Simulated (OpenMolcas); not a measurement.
# A workflow on AlClF (SMILES [F][Al][Cl])

We compute a single-point energy (ROHF/STO-3G), then a single-point energy (FCI/STO-3G) of AlClF. 

The results are computed with OpenMolcas 26.06.

**1. Starting point**

The species is AlClF (3 atoms), meant as a doublet with charge 0. As SMILES, `[F][Al][Cl]`. The Al2–Cl3 distance was set to 3.590 Å, away from the relaxed value. At this shape the atoms don't form one bonded unit as the SMILES string has it.

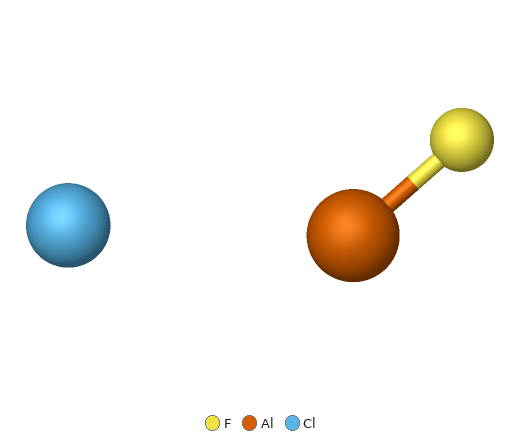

The structure, seen from a chosen angle (fluorine yellow, aluminium orange, chlorine blue).

**2. A single-point energy at ROHF/STO-3G (run 1)**

Input file step1.inp:

```
>>> EXPORT MOLCAS_PRINT=2

&gateway
 baslib
 $CurrDir
 coord
 3
 angstrom
 F       -2.431258       1.471596      -1.181357
 Al      -1.664098       0.020526      -0.908867
 Cl       1.437120      -0.793970       0.706020
 basis
 STO-3G
 group
 NoSym

&seward

&scf
 uhf
 spin
 2
 prorbitals
 1 1

&rasscf
 fileorb
 $Project.UnaOrb
 spin
 2
 nactel
 1 0 0
 inactive
 19
 ras2
 1
 outorbitals
 Canonical
 orblisting
 Nothing
```

The basis set STO-3G is read from a file made from the Basis Set Exchange's data (not shown).

Started as:

```console
$ export MOLCAS_MEM=1860
$ pymolcas step1.inp > step1.log
```

The program printed:

```text
--- Start Module: gateway ---
[...]
--- Stop Module: gateway /rc=_RC_ALL_IS_WELL_ ---
[...]
      Basis functions           23
[...]
--- Start Module: scf ---
[...]
       Convergence after  24 Iterations
[...]
::    Total SCF energy                               -791.5867748037
[...]
      Total spin, S                                     0.5020875471
[...]
--- Stop Module: scf /rc=_RC_ALL_IS_WELL_ ---
--- Start Module: rasscf ---
[...]
      Number of active orbitals                  1
[...]
      Spin quantum number                      0.5
[...]
      Active orbitals                            1
[...]
      Number of CSFs                             1
[...]
      Number of root(s) required                 1
[...]
      Convergence after 19 iterations
[...]
      printout of CI-coefficients larger than  0.05 for root  1
      energy=    -791.586588
      conf/sym  1     Coeff  Weight
             1  u   1.00000 1.00000
      Natural orbitals and occupation numbers for root  1
      sym 1:   1.000000
      ************************************************************************************************************************
      *                                                    Final results                                                     *
[...]
::    RASSCF root number  1 Total energy:   -791.58658845
[...]
      Total electronic charge=   39.000000
      Total            charge=   -0.000000
[...]
      Dipole Moment (debye):
      Origin of the operator (angstrom)=   -0.5045    0.0092   -0.2752
                   X= -2.3262E-01               Y= -9.9946E-01               Z= -2.2891E-01           Total=  1.0514E+00
      Quadrupole Moment (debye*angstrom):
[...]
--- Stop Module: rasscf /rc=_RC_ALL_IS_WELL_ ---
[...]
```

Wall time 2 s (1 thread of AMD EPYC 9R45 (Zen 5), shared host); peak memory 0.37 GiB.

**3. A single-point energy at FCI/STO-3G (run 2)**

Input file step2.inp:

```
&GATEWAY
  BasLib=$CurrDir
  Coord
  3
  angstrom
  F       -2.431258       1.471596      -1.181357
  Al      -1.664098       0.020526      -0.908867
  Cl       1.437120      -0.793970       0.706020
  Basis=STO-3G
  Group=NoSym

&SEWARD

&RASSCF
  FileOrb=$CurrDir/step1.RasOrb
  Spin=2
  Nactel=17 0 0
  Inactive=11
  Ras2=12
  CIRoot=3 3 1
  OrbListing=Nothing
  CIOnly
```

The basis set STO-3G is read from a file made from the Basis Set Exchange's data (not shown).

Started as:

```console
$ export MOLCAS_MEM=1860
$ pymolcas step2.inp > step2.log
```

The program printed:

```text
--- Start Module: gateway ---
[...]
--- Stop Module: gateway /rc=_RC_ALL_IS_WELL_ ---
--- Start Module: seward ---
[...]
      Basis functions           23
--- Stop Module: seward /rc=_RC_ALL_IS_WELL_ ---
--- Start Module: rasscf ---
[...]
      Number of active orbitals                 12
[...]
      Spin quantum number                      0.5
[...]
      Active orbitals                           12
[...]
      Number of CSFs                         56628
[...]
      Number of root(s) required                 3
[...]
      printout of CI-coefficients larger than  0.05 for root  1
      energy=    -791.647797
      conf/sym  111111111111     Coeff  Weight
             1  22222222u000  -0.96412 0.92952
            15  22222220u200  -0.09173 0.00842
            42  222222u2u0d0   0.05362 0.00287
            58  22222220u020  -0.09193 0.00845
           173  22222220u002  -0.05808 0.00337
           215  22222u22ud00  -0.05288 0.00280
[...]
      Natural orbitals and occupation numbers for root  1
      sym 1:   1.999717   1.999873   1.976902   1.999947   1.999952   1.983480   1.983510   1.933263   0.999941   0.045237
               0.046348   0.031830
      Natural orbitals and occupation numbers for root  2
      sym 1:   1.999812   1.999993   1.978962   1.999999   1.000061   1.984026   1.984122   1.927498   1.999946   0.047135
               0.046755   0.031691
      Natural orbitals and occupation numbers for root  3
      sym 1:   1.999813   1.999952   1.978964   1.000047   2.000000   1.983988   1.984154   1.927534   1.999999   0.047232
               0.046634   0.031684
[...]
::    RASSCF root number  1 Total energy:   -791.64779686
::    RASSCF root number  2 Total energy:   -791.64291526
::    RASSCF root number  3 Total energy:   -791.64290539
[...]
      Total electronic charge=   39.000000
      Total            charge=   -0.000000
[...]
      Dipole Moment (debye):
      Origin of the operator (angstrom)=   -0.5045    0.0092   -0.2752
                   X=  4.9554E-01               Y= -8.1203E-01               Z=  1.8874E-01           Total=  9.6983E-01
      Quadrupole Moment (debye*angstrom):
[...]
--- Stop Module: rasscf /rc=_RC_ALL_IS_WELL_ ---
[...]
```

It took 16 s on 1 thread of AMD EPYC 9R45 (Zen 5), shared host; peak memory 0.37 GiB.

The roots found:

```csv
excited state,energy (eV)
1,0.133
2,0.133
```

**4. Outcome**

```
                                                            quantity          value
                                    run 1, ROHF/STO-3G: total energy  -791.58659 Eh
                                   run 1, ROHF/STO-3G: dipole moment         1.05 D
                                     run 2, FCI/STO-3G: total energy  -791.64780 Eh
run 2, FCI/STO-3G: lowest excitation energy within this active space        0.13 eV
```

Excitation energies in a minimal basis are rough.
